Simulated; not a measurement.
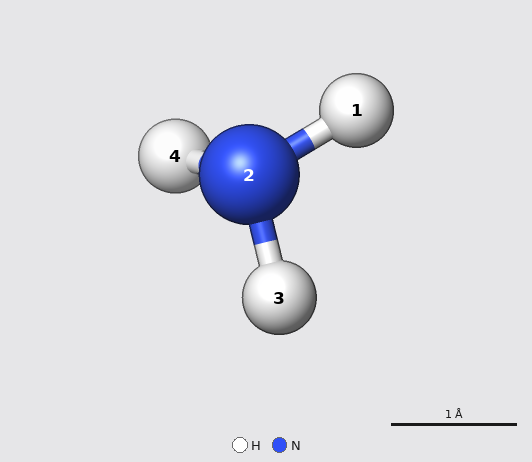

Computed geometry: PBE0-D4/def2-TZVP optimisation.

Give the bond lengths.

| bond | length (Å) |
| --- | --- |
| H1–N2 | 1.013 |
| N2–H3 | 1.013 |
| N2–H4 | 1.013 |

The PBE0-D4/def2-TZVP relaxation behind this (4 atoms in its input) needed 1.6 s (wall time) on 8 threads of Intel Xeon at 2.5 GHz. The host was shared with other jobs. The program was a development build.
